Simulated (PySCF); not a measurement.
## C₂H₁₁BNOP: spin–spin coupling calculation

System: C₂H₁₁BNOP.
Method: PBE0/aug-cc-pVDZ indirect spin-spin coupling, non-relativistic, gas phase (PySCF 2.14.0).

Some settings of this run were made unusual or wrong on purpose. The geometry comes from this level: GFN2-xTB.

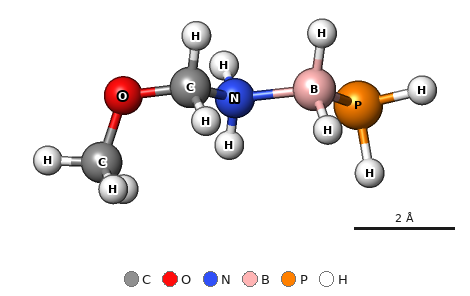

Figure 1. The structure (ball-and-stick view, seen at a tilt).

**Input file**
```
{"job": {"kind": "j", "xc": "PBE0", "basis": "aug-cc-pVDZ", "scf": {"level_shift": 2.0, "max_cycle": 87}}, "charge": 0, "multiplicity": 1}
C      2.677991    -0.204978    -0.665507
O      2.140658     0.232603     0.566542
C      0.863410     0.781735     0.490802
N     -0.195852    -0.228583     0.402278
B     -1.714666     0.384847     0.299991
P     -2.856725    -1.229854     0.238055
H      3.707724    -0.489539    -0.462192
H      2.143897    -1.073544    -1.066490
H      2.661111     0.599618    -1.408247
H      0.709749     1.352405     1.410784
H      0.758852     1.454105    -0.372317
H     -0.172503    -0.835014     1.221148
H     -0.064549    -0.816098    -0.419212
H     -1.758847     1.036596    -0.691299
H     -1.906125     0.995115     1.300619
H     -4.068521    -0.575470     0.283986
H     -2.932602    -1.371915    -1.138851
```

The first line tells a small driver script what to run in PySCF; the rest is the geometry in Å.

Run as:
```bash
OMP_NUM_THREADS=1 python <driver script> task.json out
```

**Output**
```
final grid: 126848 points
cycle   1  E = -578.1937907252  dE =  8.696e-01  |g| = 1.202e+00  |ddm| = 7.582e+00
cycle   2  E = -578.4990896403  dE = -3.053e-01  |g| = 4.985e-01  |ddm| = 2.509e+00
cycle   3  E = -578.5580728959  dE = -5.898e-02  |g| = 3.298e-01  |ddm| = 1.206e+00
cycle   4  E = -578.5844345416  dE = -2.636e-02  |g| = 2.302e-01  |ddm| = 6.361e-01
cycle   5  E = -578.5981554098  dE = -1.372e-02  |g| = 1.664e-01  |ddm| = 4.470e-01
cycle   6  E = -578.6054922791  dE = -7.337e-03  |g| = 1.248e-01  |ddm| = 3.599e-01
cycle   7  E = -578.6095837015  dE = -4.091e-03  |g| = 9.630e-02  |ddm| = 2.885e-01
cycle   8  E = -578.6120687679  dE = -2.485e-03  |g| = 7.481e-02  |ddm| = 2.229e-01
cycle   9  E = -578.6135802424  dE = -1.511e-03  |g| = 5.922e-02  |ddm| = 1.684e-01
cycle  10  E = -578.6145202154  dE = -9.400e-04  |g| = 4.756e-02  |ddm| = 1.229e-01
[... 48 cycles left out ...]
cycle  59  E = -578.6164166428  dE = -2.719e-09  |g| = 7.560e-05  |ddm| = 1.500e-04
cycle  60  E = -578.6164166451  dE = -2.221e-09  |g| = 6.833e-05  |ddm| = 1.360e-04
cycle  61  E = -578.6164166469  dE = -1.816e-09  |g| = 6.179e-05  |ddm| = 1.241e-04
cycle  62  E = -578.6164166484  dE = -1.492e-09  |g| = 5.578e-05  |ddm| = 1.125e-04
cycle  63  E = -578.6164166496  dE = -1.220e-09  |g| = 5.041e-05  |ddm| = 1.019e-04
cycle  64  E = -578.6164166506  dE = -9.987e-10  |g| = 4.561e-05  |ddm| = 9.279e-05
cycle  65  E = -578.6164166514  dE = -8.222e-10  |g| = 4.122e-05  |ddm| = 8.438e-05
cycle  66  E = -578.6164166521  dE = -6.708e-10  |g| = 3.726e-05  |ddm| = 7.665e-05
cycle  67  E = -578.6164166526  dE = -5.540e-10  |g| = 3.369e-05  |ddm| = 6.953e-05
cycle  68  E = -578.6164166531  dE = -4.483e-10  |g| = 3.048e-05  |ddm| = 6.303e-05
level shift removed, Fock matrix diagonalised once more
converged SCF energy = -578.6164166531

Indirect spin-spin couplings (Hz)
  i      j    bonds     total        FC       PSO       DSO        SD
  0 C    1 O    1     10.041    11.093    -0.936    -0.116         -
  0 C    2 C    2     -3.809    -3.530    -0.242    -0.037         -
  0 C    3 N    3      0.012     0.016    -0.016     0.005     0.008
  0 C    6 H    1    155.320   154.484     0.102     0.734         -
  0 C    7 H    1    148.711   147.723     0.184     0.805         -
  0 C    8 H    1    153.385   152.467     0.135     0.784         -
  0 C    9 H    3      7.379     7.612     0.382    -0.615         -
  0 C   10 H    3      3.485     3.433     0.001     0.050         -
  0 C   14 H    5      0.193     0.247     0.162    -0.216         -
  1 O    2 C    1     12.410    11.580     0.972    -0.141         -
  1 O    3 N    2      0.925     0.827    -0.063     0.001     0.160
  1 O    4 B    3      0.171     0.051     0.103     0.042    -0.026
  1 O    5 P    4     -0.683    -0.892     0.174     0.030     0.004
  1 O    6 H    2     -8.714    -8.028    -0.759     0.073         -
  1 O    7 H    2     -1.900    -1.429    -0.606     0.135         -
  1 O    8 H    2     -1.289    -0.811    -0.617     0.138         -
  1 O    9 H    2     -9.521    -9.343    -0.232     0.053         -
  1 O   10 H    2     -0.371    -0.295    -0.199     0.124         -
  1 O   11 H    3     -0.210    -0.103    -0.097    -0.010         -
  1 O   12 H    3     -0.902    -0.854    -0.061     0.014         -
  1 O   13 H    4      0.156     0.082    -0.036     0.110         -
  2 C    3 N    1    -16.187   -15.839     0.309    -0.107    -0.550
  2 C    4 B    2     -1.800    -1.777    -0.053     0.035    -0.004
  2 C    5 P    3     14.502    14.525    -0.059    -0.061     0.096
  2 C    6 H    3      8.304     8.527     0.373    -0.596         -
  2 C    7 H    3      0.917     1.044    -0.038    -0.089         -
  2 C    8 H    3      1.528     1.557    -0.055     0.026         -
  2 C    9 H    1    166.704   165.920    -0.301     1.085         -
  2 C   10 H    1    165.338   164.518    -0.307     1.127         -
  2 C   11 H    2     -3.403    -3.219     0.017    -0.201         -
  2 C   12 H    2     -3.181    -3.034     0.046    -0.194         -
  2 C   13 H    3      2.187     2.107    -0.047     0.127         -
  2 C   14 H    3      2.534     2.448    -0.038     0.123         -
  2 C   15 H    4      0.880     0.986     0.109    -0.216         -
  2 C   16 H    4     -0.504    -0.449     0.088    -0.143         -
  3 N    4 B    1     -9.753    -9.243    -0.058    -0.106    -0.346
  3 N    5 P    2    -21.899   -22.229     0.273    -0.020     0.076
  3 N    8 H    4     -0.316    -0.316    -0.071     0.059     0.012
  3 N    9 H    2      0.042    -0.020     0.021     0.027     0.014
  3 N   10 H    2     -0.772    -0.804     0.003     0.016     0.013
  3 N   11 H    1    -79.665   -77.794    -1.695    -0.393     0.217
  3 N   12 H    1    -78.652   -76.626    -1.830    -0.409     0.213
  3 N   13 H    2     -0.138    -0.058    -0.014    -0.046    -0.020
  3 N   14 H    2      1.111     1.186    -0.008    -0.047    -0.020
  3 N   15 H    3     -6.594    -6.706    -0.025     0.135     0.002
  3 N   16 H    3      0.470     0.440     0.008     0.011     0.010
  4 B    5 P    1     33.513    31.276    -1.258     0.178     3.318
  4 B    9 H    3      0.060     0.006    -0.029     0.100    -0.017
  4 B   10 H    3      0.171     0.094    -0.076     0.170    -0.018
  4 B   11 H    2     -2.105    -2.166     0.139    -0.146     0.068
  4 B   12 H    2     -2.185    -2.225     0.088    -0.115     0.067
  4 B   13 H    1     94.583    94.159    -0.716     0.995     0.144
  4 B   14 H    1     92.235    91.807    -0.702     0.993     0.137
  4 B   15 H    2     -2.860    -2.845    -0.041    -0.036     0.062
  4 B   16 H    2     -5.467    -5.318    -0.104    -0.076     0.032
  5 P    9 H    4     -1.005    -0.981     0.143    -0.243     0.076
  5 P   10 H    4     -0.429    -0.448     0.208    -0.241     0.052
  5 P   11 H    3      1.320     1.478    -0.377     0.196     0.023
  5 P   12 H    3      2.252     2.126     0.067     0.192    -0.134
  5 P   13 H    2     -8.735    -7.707    -0.810    -0.164    -0.054
  5 P   14 H    2      3.779     3.827    -0.237    -0.120     0.308
  5 P   15 H    1    170.109   164.352     5.869     0.338    -0.450
  5 P   16 H    1    147.924   141.891     6.268     0.368    -0.604
  6 H    7 H    2    -12.456   -11.869     1.909    -2.496         -
  6 H    8 H    2    -12.834   -12.192     1.957    -2.599         -
  6 H    9 H    4     -0.338     0.160     1.494    -1.992         -
  6 H   10 H    4     -0.733    -0.245     1.316    -1.805         -
  6 H   11 H    5     -0.227     0.030     0.841    -1.099         -
  6 H   12 H    5     -0.245    -0.032     0.672    -0.885         -
  6 H   13 H    6     -0.193    -0.001     0.670    -0.862         -
  6 H   15 H    7     -0.343    -0.019     0.455    -0.779         -
  7 H    8 H    2     -9.418    -8.887     1.839    -2.370         -
  7 H    9 H    4     -1.083    -0.485     1.542    -2.139         -
  7 H   10 H    4      0.239     0.343     0.357    -0.461         -
  7 H   12 H    5      0.555    -0.262    -2.298     3.115         -
  7 H   15 H    7     -0.371    -0.000     0.236    -0.606         -
  8 H    9 H    4     -0.654    -0.215     1.146    -1.584         -
  8 H   10 H    4      0.422    -0.108    -1.353     1.883         -
  8 H   11 H    5     -0.418    -0.047     1.224    -1.595         -
  8 H   15 H    7     -0.261     0.013     0.329    -0.602         -
  9 H   10 H    2    -12.241   -11.773     1.409    -1.876         -
  9 H   11 H    3      3.159     3.119     0.256    -0.215         -
  9 H   12 H    3     10.342    11.309     2.477    -3.443         -
  9 H   14 H    4      0.280    -0.189    -0.901     1.371         -
  9 H   15 H    5     -0.367    -0.067     0.364    -0.664         -
  9 H   16 H    5     -0.205     0.150     0.597    -0.951         -
 10 H   11 H    3     10.095    11.054     2.448    -3.406         -
 10 H   12 H    3      2.413     2.445     0.344    -0.376         -
 10 H   13 H    4      0.255    -0.262    -1.060     1.577         -
 10 H   15 H    5     -0.398    -0.091     0.374    -0.681         -
 11 H   12 H    2    -12.563   -12.253     3.155    -3.465         -
 11 H   13 H    3      6.061     6.719     1.752    -2.409         -
 11 H   14 H    3      1.863     1.677     0.088     0.098         -
 11 H   15 H    4     -1.309    -0.265     0.435    -1.480         -
 11 H   16 H    4     -0.736    -0.091     0.445    -1.090         -
 12 H   13 H    3      1.790     1.621     0.038     0.131         -
 12 H   14 H    3      6.457     7.112     1.718    -2.373         -
 12 H   15 H    4     -1.327    -0.239     0.523    -1.611         -
 12 H   16 H    4      0.314    -0.095    -0.718     1.127         -
 13 H   14 H    2     -8.073    -7.836     0.820    -1.057         -
 13 H   15 H    3      0.659     0.696     0.134    -0.172         -
 13 H   16 H    3      7.344     6.943    -0.238     0.639         -
 14 H   15 H    3      3.116     2.974     0.027     0.115         -
 14 H   16 H    3      7.882     8.968     0.761    -1.847         -
 15 H   16 H    2    -15.120   -15.019     0.860    -0.960         -
```

**Outcome**

```tsv
quantity	value
outcome	converged
total energy	−578.616417 hartree
HOMO	−6.12 eV
LUMO	−0.58 eV
dipole moment	5.23 D
hardware	1 CPU thread, shared host
wall time	2.6 min
peak memory	0.99 GiB
```

**Diagnosis**

Some settings of this run were drawn to be unusual or wrong. It converged; results that depend on the unusual settings are not reference values.

Hardware: one thread of Intel Xeon Platinum 8488C. The machine was shared with other jobs.
